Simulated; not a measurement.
**CN on Sc(0001): change of the work function**

How does CN on the hcp site change the work function of Sc(0001) as the layer fills?

Calculated with an electronic-structure code; plane-wave DFT, PBEsol, built-in PAW, in the first sound run; inputs show where later runs differ.

### 1. The starting structure

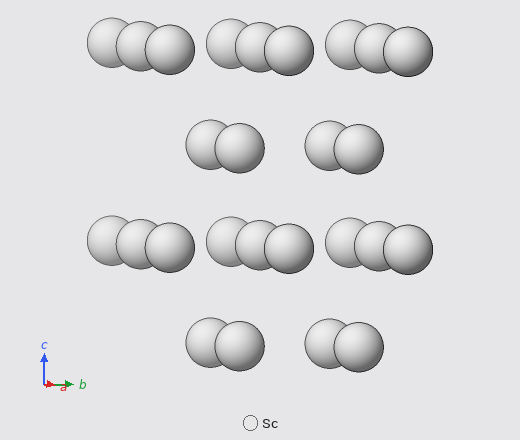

The cell as given, from the side, with the c axis up (scandium white). 2×2×1 cells are drawn. Some periodic images of atoms are drawn too.

The cell holds 4 atoms: 4 Sc. Its edges and angles: a = 3.310 Å, b = 3.310 Å, c = 25.914 Å, α = 90.0°, β = 90.0°, γ = 60.0°. Vacuum lies along c.

### 2. The clean slab

The bare slab comes first, as the zero from which every change is counted. The two lowest layers are held at bulk places and the upper ones relax. The dipole correction removes the false field that a one-sided slab makes across the periodic vacuum, so each face gets a flat vacuum level of its own.

input.yaml reads:

```yaml
crystal:
  lattice:
    - [3.31, 0.0, 0.0]
    - [1.655, 2.8665440865, 0.0]
    - [0.0, 0.0, 25.91421]
  atoms:
    - { symbol: Sc, position: [0.6666666667, 0.6666666667, 0.3472998019] }
    - { symbol: Sc, position: [0.0, 0.0, 0.449099934] }
    - { symbol: Sc, position: [0.6666666667, 0.6666666667, 0.550900066] }
    - { symbol: Sc, position: [0.0, 0.0, 0.6527001981] }
kpoints:
  mp_grid: { grid: [10, 10, 1] }
hamiltonian:
  xc: pbesol
scf:
  occupations: { method: fermi_dirac, width: 0.1 }
  convergence: { dr2_threshold: 1.0e-08 }
efield:
  axis: 3
  dipole_correction: true
  ramp_position: 0.97
  ramp_width: 0.06
relax:
  f_tol: 0.02
  max_steps: 60
  constraints: [{ sites: [0, 1] }]
output:
  write_potential: true
  write_density: true
  volumetric_format: npy
```

The run is started by

```sh
dft run input.yaml --threads 4 --pin off --max-ram 12288MiB --backend cpu --events-out ev --progress --plain --runs-dir out
```

Numbers of over 12 decimals in the logs are rounded to 6 here.

Log:

```text
Engine: dft, x86_64-unknown-linux-gnu
Pseudopotentials: kind: paw
Pseudopotential: Sc, paw, valence charge 11, recommended cutoff 420 eV (normal), Sc.paw
Functional definition: PBEsol
  exchange = pbesol_x
  correlation = pbesol_c
Crystal: 4 atoms, lattice volume = 245.881 Å³
Basis set: ecut = 420 eV, 4875 PW (Γ), exchange–correlation on 48×48×360 points (8 copies of the dense FFT grid, shifted against one another)
Bands: 27, of which v1, the nominal top of the filled ones, is band 22 counted from 1 (21 counted from 0)
Symmetry: 6 space group operations
k-points: 14 of 100 (time reversal used)
Non-local potential: Sc, projectors of the file, l = 0: 3, l = 1: 2, l = 2: 3, l = 3: 1
PAW form: soft (Blöchl's): semilocal exchange-correlation on the pseudo side does not see the compensation charge
PAW frozen core: Sc, regenerated for the run's functional, and the local potential with it (the file was generated under x = pbe(κ = 0.804, μ = 0.219515), c = pbe(β = 0.066725))
PAW one-centre angular grid: Sc, 590 points (default); XC on 64 Gauss nodes
Initial density: superposition of atomic densities (neutral atoms: chi_scale 0, normalization atom), corrected by the library's trained network
Initial wavefunctions: pseudopotential atomic-orbital guess
Functional: x = pbesol(κ = 0.804, μ = 0.123457), c = pbesol(β = 0.046)
SCF iter   1: F=—  HF=-8443.933158 eV  |F-HF|=—  |Δ(HF+E_count)|=         —  Δρ=3.42e-3  dr2=1.58e-1  ethr=1.77e-3  p=0.000 e·Å  D=2.27e-14 V/Å  ΔV_dip=-0.00 eV  dr2_dipole=1.29e-6  V_vac-E_F(+/−)=3.58/3.58 eV  ⟨swp⟩=7.2  Hψ=3894  notcnv=0
efield: sawtooth ramp at fractional position 0.9700 (set: `efield.ramp_position`, or a place that a band, a saddle search or an elastic batch's reference lends), width 0.0600; the density the first Hamiltonian is built on has a dipole p = 0.000 e·Å; the dipole correction subtracts the counter field D = 2.27e-14 V/Å, which shifts the + side's vacuum level by -0.00 eV against the − side's; the planar-averaged density in the ramp window peaks in size at 2.2e-5 e/Å³
automatic band count: the SCF goes on with 32 bands, as 27 were too few: the levels above may hold too much charge
preconditioner: auto → LDOS  [metal: Δε(μ)=0.018 eV  Ē_g=2.474 eV  σ=0.100 eV  W_gap=0.05  n_scr=16 (ndim 8)  ℏωp=8.2 eV  f_vac=0.519  D(μ)=9.46/eV (n_scr^D=98)  β→1.0]
SCF iter   2: F=—  HF=-8443.925248 eV  |F-HF|=—  |Δ(HF+E_count)|=   7.91e-3  Δρ=1.63e-3  dr2=4.98e-3  ethr=3.59e-4  p=0.000 e·Å  D=2.86e-6 V/Å  ΔV_dip=-0.00 eV  dr2_dipole=1.35e-6  V_vac-E_F(+/−)=3.66/3.66 eV  ⟨swp⟩=2.0  Hψ=728  notcnv=0
SCF iter   3: F=—  HF=-8443.924731 eV  |F-HF|=—  |Δ(HF+E_count)|=   5.17e-4  Δρ=5.25e-4  dr2=1.27e-3  ethr=1.13e-5  p=-0.000 e·Å  D=-5.62e-6 V/Å  ΔV_dip=0.00 eV  dr2_dipole=5.84e-8  V_vac-E_F(+/−)=3.67/3.67 eV  ⟨swp⟩=2.6  Hψ=857  notcnv=0
SCF iter   4: F=—  HF=-8443.924560 eV  |F-HF|=—  |Δ(HF+E_count)|=   1.71e-4  Δρ=1.32e-4  dr2=2.69e-4  ethr=2.88e-6  p=-0.000 e·Å  D=-7.26e-7 V/Å  ΔV_dip=0.00 eV  dr2_dipole=4.75e-9  V_vac-E_F(+/−)=3.68/3.68 eV  ⟨swp⟩=2.6  Hψ=661  notcnv=0
SCF iter   5: F=—  HF=-8443.924554 eV  |F-HF|=—  |Δ(HF+E_count)|=   6.47e-6  Δρ=4.56e-5  dr2=1.29e-5  ethr=6.11e-7  p=-0.000 e·Å  D=-6.64e-7 V/Å  ΔV_dip=0.00 eV  dr2_dipole=5.95e-11  V_vac-E_F(+/−)=3.68/3.68 eV  ⟨swp⟩=1.0  Hψ=448  notcnv=0
SCF iter   6: F=—  HF=-8443.924585 eV  |F-HF|=—  |Δ(HF+E_count)|=   3.09e-5  Δρ=1.33e-5  dr2=1.72e-6  ethr=2.93e-8  p=-0.000 e·Å  D=-1.14e-7 V/Å  ΔV_dip=0.00 eV  dr2_dipole=1.37e-10  V_vac-E_F(+/−)=3.69/3.69 eV  ⟨swp⟩=2.6  Hψ=693  notcnv=0
SCF iter   7: F=—  HF=-8443.924501 eV  |F-HF|=—  |Δ(HF+E_count)|=   8.35e-5  Δρ=8.30e-6  dr2=2.49e-7  ethr=3.92e-9  p=-0.000 e·Å  D=-2.01e-7 V/Å  ΔV_dip=0.00 eV  dr2_dipole=4.97e-11  V_vac-E_F(+/−)=3.69/3.69 eV  ⟨swp⟩=2.9  Hψ=780  notcnv=0
SCF iter   8: F=—  HF=-8443.924501 eV  |F-HF|=—  |Δ(HF+E_count)|=   7.44e-8  Δρ=2.67e-6  dr2=4.49e-8  ethr=5.66e-10  p=0.000 e·Å  D=6.35e-9 V/Å  ΔV_dip=-0.00 eV  dr2_dipole=8.48e-12  V_vac-E_F(+/−)=3.69/3.69 eV  ⟨swp⟩=2.0  Hψ=705  notcnv=0
SCF iter   9: F=—  HF=-8443.924501 eV  |F-HF|=—  |Δ(HF+E_count)|=   1.68e-8  Δρ=1.06e-6  dr2=1.16e-8  ethr=2.27e-11  p=-0.000 e·Å  D=-2.41e-8 V/Å  ΔV_dip=0.00 eV  dr2_dipole=1.39e-12  V_vac-E_F(+/−)=3.70/3.70 eV  ⟨swp⟩=8.6  Hψ=2421  notcnv=0
SCF iter  10: F=-8443.924501 eV  HF=-8443.924501 eV  |F-HF|=3.80e-10  |Δ(HF+E_count)|=   5.52e-9  Δρ=3.03e-7  dr2=1.14e-9  ethr=2.27e-11  p=0.000 e·Å  D=8.80e-9 V/Å  ΔV_dip=-0.00 eV  dr2_dipole=7.63e-14  V_vac-E_F(+/−)=3.70/3.70 eV  ⟨swp⟩=7.4  Hψ=1993  notcnv=0
SCF 1 converged in 10 iterations: F = -8443.924501 eV  dr2 = 1.14e-9
  greatest PAW one-centre occupation: 0.998 electrons in one spin orbital (limit 2), on the Sc atom at site 2 (counted from 0), in its partial waves of l = 0
relax step   1: F+E_penalty+E_count = -8443.92450115 eV  Δ(F+E_penalty+E_count) = +0.000e0 eV  max|allowed force component| = 3.795e-1 eV/Å  Δτ_max = 0.0000 Å  (10 SCF iters, accepted)
Bands: 32, of which v1, the nominal top of the filled ones, is band 22 counted from 1 (21 counted from 0)
Initial density: handed on by an earlier stage of this run
Initial wavefunctions: those handed on with the density
SCF iter   1: F=—  HF=-8444.045747 eV  |F-HF|=—  |Δ(HF+E_count)|=         —  Δρ=7.70e-3  dr2=1.79e0  ethr=3.10e-3  p=0.000 e·Å  D=1.89e-8 V/Å  ΔV_dip=-0.00 eV  dr2_dipole=8.18e-3  V_vac-E_F(+/−)=3.74/3.74 eV  ⟨swp⟩=3.7  Hψ=1209  notcnv=0
efield: sawtooth ramp at fractional position 0.9700 (set: `efield.ramp_position`, or a place that a band, a saddle search or an elastic batch's reference lends), width 0.0600; the density the first Hamiltonian is built on has a dipole p = 0.000 e·Å; the dipole correction subtracts the counter field D = 1.89e-8 V/Å, which shifts the + side's vacuum level by -0.00 eV against the − side's; the planar-averaged density in the ramp window peaks in size at 3.7e-7 e/Å³
preconditioner: auto → LDOS  [metal: Δε(μ)=0.023 eV  Ē_g=2.502 eV  σ=0.100 eV  W_gap=0.06  n_scr=16 (ndim 8)  ℏωp=8.2 eV  f_vac=0.527  D(μ)=8.29/eV (n_scr^D=74)  β→1.0]
SCF iter   2: F=—  HF=-8443.977643 eV  |F-HF|=—  |Δ(HF+E_count)|=   6.81e-2  Δρ=3.31e-3  dr2=2.65e-1  ethr=3.10e-3  p=0.015 e·Å  D=1.13e-2 V/Å  ΔV_dip=-0.29 eV  dr2_dipole=1.52e-1  V_vac-E_F(+/−)=3.42/3.72 eV  ⟨swp⟩=2.1  Hψ=646  notcnv=0
SCF iter   3: F=—  HF=-8443.969128 eV  |F-HF|=—  |Δ(HF+E_count)|=   8.52e-3  Δρ=1.33e-3  dr2=5.13e-2  ethr=6.03e-4  p=0.007 e·Å  D=4.97e-3 V/Å  ΔV_dip=-0.13 eV  dr2_dipole=7.14e-3  V_vac-E_F(+/−)=3.58/3.71 eV  ⟨swp⟩=2.4  Hψ=549  notcnv=0
[...]
SCF iter   9: F=—  HF=-8443.967543 eV  |F-HF|=—  |Δ(HF+E_count)|=   1.32e-7  Δρ=4.03e-6  dr2=1.68e-7  ethr=3.58e-9  p=0.004 e·Å  D=2.67e-3 V/Å  ΔV_dip=-0.07 eV  dr2_dipole=5.77e-10  V_vac-E_F(+/−)=3.63/3.70 eV  ⟨swp⟩=2.4  Hψ=613  notcnv=0
SCF iter  10: F=—  HF=-8443.967543 eV  |F-HF|=—  |Δ(HF+E_count)|=   1.98e-8  Δρ=1.54e-6  dr2=1.54e-8  ethr=3.83e-10  p=0.004 e·Å  D=2.65e-3 V/Å  ΔV_dip=-0.07 eV  dr2_dipole=1.72e-10  V_vac-E_F(+/−)=3.63/3.70 eV  ⟨swp⟩=2.3  Hψ=649  notcnv=0
SCF iter  11: F=-8443.967543 eV  HF=-8443.967543 eV  |F-HF|=7.02e-10  |Δ(HF+E_count)|=   8.89e-9  Δρ=5.03e-7  dr2=2.41e-9  ethr=2.27e-11  p=0.004 e·Å  D=2.64e-3 V/Å  ΔV_dip=-0.07 eV  dr2_dipole=8.47e-10  V_vac-E_F(+/−)=3.63/3.70 eV  ⟨swp⟩=8.2  Hψ=2347  notcnv=0
SCF 2 converged in 11 iterations: F = -8443.967543 eV  dr2 = 2.41e-9
relax step   2: F+E_penalty+E_count = -8443.96754325 eV  Δ(F+E_penalty+E_count) = -4.304e-2 eV  max|allowed force component| = 8.553e-2 eV/Å  Δτ_max = 0.1942 Å  (11 SCF iters, accepted)
iter 1 solved again at ethr=2.52e-3 eV; its pass at ethr=3.10e-3 eV (dr2=1.11e0 eV) is discarded
SCF iter   1: F=—  HF=-8443.999678 eV  |F-HF|=—  |Δ(HF+E_count)|=         —  Δρ=4.77e-3  dr2=9.59e-1  ethr=2.52e-3  p=0.004 e·Å  D=2.64e-3 V/Å  ΔV_dip=-0.07 eV  dr2_dipole=1.03e-1  V_vac-E_F(+/−)=3.65/3.72 eV  ⟨swp⟩=1.0  Hψ=1636  notcnv=0
efield: sawtooth ramp at fractional position 0.9700 (set: `efield.ramp_position`, or a place that a band, a saddle search or an elastic batch's reference lends), width 0.0600; the density the first Hamiltonian is built on has a dipole p = 0.004 e·Å; the dipole correction subtracts the counter field D = 2.64e-3 V/Å, which shifts the + side's vacuum level by -0.07 eV against the − side's; the planar-averaged density in the ramp window peaks in size at 2.4e-7 e/Å³
preconditioner: auto → LDOS  [metal: Δε(μ)=0.035 eV  Ē_g=2.506 eV  σ=0.100 eV  W_gap=0.09  n_scr=16 (ndim 8)  ℏωp=8.2 eV  f_vac=0.529  D(μ)=8.73/eV (n_scr^D=86)  β→1.0]
SCF iter   2: F=—  HF=-8443.972519 eV  |F-HF|=—  |Δ(HF+E_count)|=   2.72e-2  Δρ=1.72e-3  dr2=1.86e-2  ethr=2.18e-3  p=0.010 e·Å  D=7.15e-3 V/Å  ΔV_dip=-0.19 eV  dr2_dipole=7.08e-3  V_vac-E_F(+/−)=3.53/3.71 eV  ⟨swp⟩=1.3  Hψ=452  notcnv=0
SCF iter   3: F=—  HF=-8443.971248 eV  |F-HF|=—  |Δ(HF+E_count)|=   1.27e-3  Δρ=7.06e-4  dr2=8.98e-3  ethr=4.22e-5  p=0.006 e·Å  D=4.46e-3 V/Å  ΔV_dip=-0.12 eV  dr2_dipole=1.16e-5  V_vac-E_F(+/−)=3.59/3.70 eV  ⟨swp⟩=2.1  Hψ=713  notcnv=0
SCF iter   4: F=—  HF=-8443.971046 eV  |F-HF|=—  |Δ(HF+E_count)|=   2.02e-4  Δρ=3.05e-4  dr2=1.44e-3  ethr=2.04e-5  p=0.006 e·Å  D=4.34e-3 V/Å  ΔV_dip=-0.11 eV  dr2_dipole=3.57e-7  V_vac-E_F(+/−)=3.59/3.70 eV  ⟨swp⟩=1.1  Hψ=450  notcnv=0
SCF iter   5: F=—  HF=-8443.971010 eV  |F-HF|=—  |Δ(HF+E_count)|=   3.65e-5  Δρ=7.26e-5  dr2=3.97e-5  ethr=3.27e-6  p=0.005 e·Å  D=3.89e-3 V/Å  ΔV_dip=-0.10 eV  dr2_dipole=1.14e-5  V_vac-E_F(+/−)=3.60/3.70 eV  ⟨swp⟩=1.0  Hψ=448  notcnv=0
SCF iter   6: F=—  HF=-8443.971046 eV  |F-HF|=—  |Δ(HF+E_count)|=   3.62e-5  Δρ=2.48e-5  dr2=3.54e-6  ethr=9.03e-8  p=0.005 e·Å  D=3.56e-3 V/Å  ΔV_dip=-0.09 eV  dr2_dipole=1.30e-6  V_vac-E_F(+/−)=3.61/3.70 eV  ⟨swp⟩=2.0  Hψ=702  notcnv=0
SCF iter   7: F=—  HF=-8443.970973 eV  |F-HF|=—  |Δ(HF+E_count)|=   7.28e-5  Δρ=1.32e-5  dr2=4.27e-6  ethr=8.04e-9  p=0.005 e·Å  D=3.36e-3 V/Å  ΔV_dip=-0.09 eV  dr2_dipole=1.00e-6  V_vac-E_F(+/−)=3.61/3.70 eV  ⟨swp⟩=2.0  Hψ=696  notcnv=0
SCF iter   8: F=—  HF=-8443.970973 eV  |F-HF|=—  |Δ(HF+E_count)|=   2.35e-7  Δρ=4.14e-6  dr2=1.67e-7  ethr=8.04e-9  p=0.004 e·Å  D=3.25e-3 V/Å  ΔV_dip=-0.08 eV  dr2_dipole=4.40e-8  V_vac-E_F(+/−)=3.62/3.70 eV  ⟨swp⟩=1.4  Hψ=456  notcnv=0
SCF iter   9: F=—  HF=-8443.970973 eV  |F-HF|=—  |Δ(HF+E_count)|=   5.90e-8  Δρ=2.04e-6  dr2=5.46e-8  ethr=3.80e-10  p=0.004 e·Å  D=3.18e-3 V/Å  ΔV_dip=-0.08 eV  dr2_dipole=3.49e-9  V_vac-E_F(+/−)=3.62/3.70 eV  ⟨swp⟩=2.0  Hψ=621  notcnv=0
SCF iter  10: F=-8443.970974 eV  HF=-8443.970974 eV  |F-HF|=1.43e-9  |Δ(HF+E_count)|=   1.09e-8  Δρ=7.99e-7  dr2=4.38e-9  ethr=2.27e-11  p=0.004 e·Å  D=3.17e-3 V/Å  ΔV_dip=-0.08 eV  dr2_dipole=3.12e-10  V_vac-E_F(+/−)=3.62/3.70 eV  ⟨swp⟩=6.9  Hψ=2486  notcnv=0
SCF 3 converged in 10 iterations: F = -8443.970974 eV  dr2 = 4.38e-9
relax step   3: F+E_penalty+E_count = -8443.97097350 eV  Δ(F+E_penalty+E_count) = -3.430e-3 eV  max|allowed force component| = 1.470e-2 eV/Å  Δτ_max = 0.0967 Å  (10 SCF iters, accepted)
NSCF: frozen V_eff on 14 k-points
the band table was solved once a step of the walk had ended and its energy, with any forces and stress, was formed, with the checks that follow a solve (2024 applications of the Hamiltonian). They found nothing against the state; the energy, forces and stress were not computed again (output.eigenvalues in the input reference)
WARN: The output density's exchange-correlation potential varies sharply where the density is thin. Do not read a vacuum level from v_tot or v_xc, or from such a field of the output density. On a cell that repeats whose density bears no net charge and no dipole along the vacuum's axis use v_es (v_loc + v_h of the components); under efield.dipole_correction with no amplitude use v_es + v_field, which holds any externa [...]
SCF converged after 10 iterations
Free energy (F): -8443.970974 eV
Harris-Foulkes:  -8443.970974 eV  (|F-HF|=1.43e-9)
Internal energy: -8443.655289 eV  (E = F + TS)
E sigma→0 (E₀):  -8443.813131 eV
Entropy (-TS):   -0.315685 eV (-78.921 meV/atom)
Fermi energy:    1.631285 eV
Dipole field:    D = 0.003145 V/Å  (p = 0.004274 e·Å, saw-weighted, corrected)
Work function:   Φ+ = 3.6186 eV   Φ− = 3.7001 eV
Levels:          The Fermi level and band energies are counted from a zero that moves with the ramp; work functions are not
--- Per-component energies (eV) ---
  E_band       = -1009.797474
  E_kinetic    = 1038.516095
  E_local      = -33640.357788  (includes V_loc(G=0)·N_el)
  E_nonlocal   = 339.036282
  E_hartree    = 16113.353340
  E_xc         = -409.754056
  E_vxc        = -509.392998  (∫ρ·V_xc dr)
  E_paw        = -3728.514285  (= ΣΔE_a)
  E_vpaw       = -464.327158  (= ΣTr[D̂ρ^β])
  E_aug_tail   = 0.000041  (compensation charges beyond the density's cutoff)
  E_efield     = 0.000007  (sawtooth field / dipole correction)
  E_vefield    = 0.013355  (∫n·V_field dr)
  E_ewald      = 11843.548975
  E_core_change = 0.516100  (= ΣΔE_core)
  E_smearing   = -0.315685  (= −TS)
  E_closure    = -0.000000  (closes the sum)
  Σ components = -8443.970974   (vs F -8443.970974, Δ=0.00e0)
--- Forces (eV/Å), atoms counted from 1 ---
  atom   1  Sc     0.00000000     0.00000000     0.36870472
  atom   2  Sc     0.00000000     0.00000000    -0.39235711
  atom   3  Sc     0.00000000    -0.00000000     0.00895794
  atom   4  Sc    -0.00000000     0.00000000     0.01470296
  max |Σ_I F_I| component: 8.51e-6 eV/Å
--- Band table (eV; the first three rows and the last of 14) ---
  k-point 0: bands = [... 18 lower, -1.4565, -0.3958, 1.6938, 1.7469, 2.2996, 2.7692, 2.9604, 2.9604, ... 6 higher]
  k-point 1: bands = [... 18 lower, -1.2579, -0.2097, 1.7068, 1.7838, 2.1667, 2.6602, 2.7908, 2.8520, ... 6 higher]
  k-point 2: bands = [... 18 lower, -0.7143, 0.2765, 1.6259, 1.7333, 1.9466, 2.3352, 2.3912, 2.6693, ... 6 higher]
  k-point 13: bands = [... 18 lower, 1.0210, 1.1510, 1.2196, 1.4658, 1.6639, 1.9530, 2.0510, 2.2085, ... 6 higher]
--- Relaxed structure (3 steps of the walk, 3 accepted, 0 SCFs on fresh bases) ---
  F+E_penalty+E_count = -8443.97097350 eV   max|allowed force component| = 1.470e-2 eV/Å
  atoms:
    - { symbol: Sc, position: [0.666667, 0.666667, 0.3472998019] }
    - { symbol: Sc, position: [0.0, 0.0, 0.449099934] }
    - { symbol: Sc, position: [0.666667, 0.666667, 0.547244] }
    - { symbol: Sc, position: [-9.388404460961197e-18, -3.7553617843844784e-18, 0.641475] }
```

It took 9.7 s on 4 threads of Intel Xeon Platinum 8375C at 2.90GHz (Ice Lake), shared host; peak memory 0.61 GiB; 34 s of CPU time.

Relaxation path:

```tsv
step	energy less that of the first step (eV)	largest force component (eV/Å)
1	0.0000	0.3795
2	-0.0430	0.0855
3	-0.0465	0.0147
```

Forces are held to the 6 operations that the run works with; a distortion that breaks them can't arise in this run.

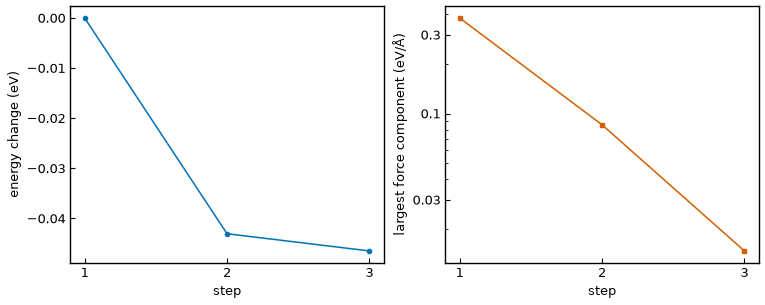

Energy and largest force along the relaxation.

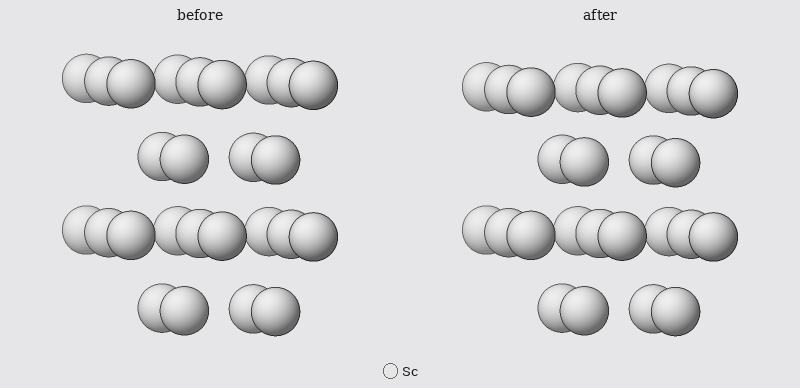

The structure before and after the relaxation, drawn at the same scale.

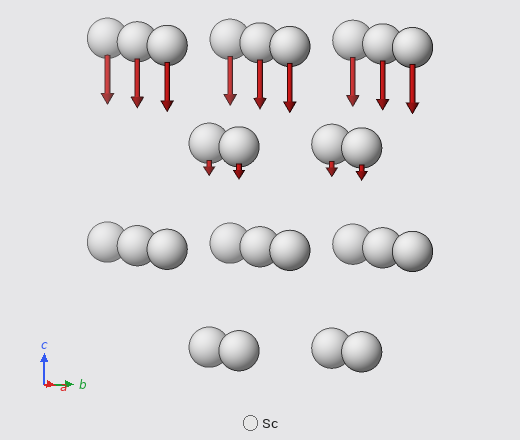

Displacements in the relaxation, exaggerated; the longest in the cell stands for 0.29 Å. 2×2×1 cells are drawn. Some periodic images of atoms are drawn too.

The atoms that moved most (Å):

```tsv
atom	dx	dy	dz	length
Sc4	0.000	0.000	-0.291	0.291
Sc3	0.000	0.000	-0.095	0.095
```

Final coordinates:

```xyz
4
Lattice="3.3100 0.0000 0.0000 1.6550 2.8665 0.0000 0.0000 0.0000 25.9142" Properties=species:S:1:pos:R:3
Sc    3.3100    1.9110    9.0000
Sc    0.0000    0.0000   11.6381
Sc    3.3100    1.9110   14.1814
Sc    0.0000    0.0000   16.6233
```

This step gave:

```
energy at zero smearing        : -8443.8131 eV
work function, upper face      : 3.619 eV
work function, lower face      : 3.700 eV
dipole along the normal        : 0.004274 e·Å
step between the vacuum levels : -0.08150 eV
```

Running mean over 2.638 Å of the planar mean; the ramp of the sawtooth is left out. The electron's electrostatic potential energy less the Fermi level by z:

```tsv
z (Å)	electron's electrostatic potential energy less the Fermi level (eV)
4	3.70
6	3.44
8	-3.43
10	-5.19
12	-5.26
14	-5.15
16	-5.85
18	-1.23
20	3.50
22	3.62
```

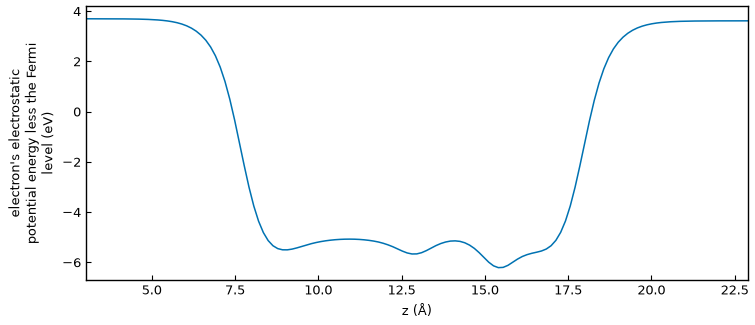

Electron's electrostatic potential energy less the Fermi level against z.

The relaxation took 3 steps and lowered the energy by 0.046 eV; the largest force on the free atoms ends at 0.015 eV/Å.

The work function of the upper face is 3.62 eV.

[end of part 1 of 6]

[Logs are printed without paths, hosts, clocks, repeated set-up lines and the standing remarks that a program may print on its own settings, such as how far it seeks lower states.]

[Hosts, paths, dates, database ids (printed as entryN), source tags and the programs' standing remarks are cut or masked in the printed files.]

[Maps of the electrostatic potential energy from the program leave out the sawtooth potential of an applied field or a dipole correction, so their vacuum need not be flat; planar profiles and work functions include it.]
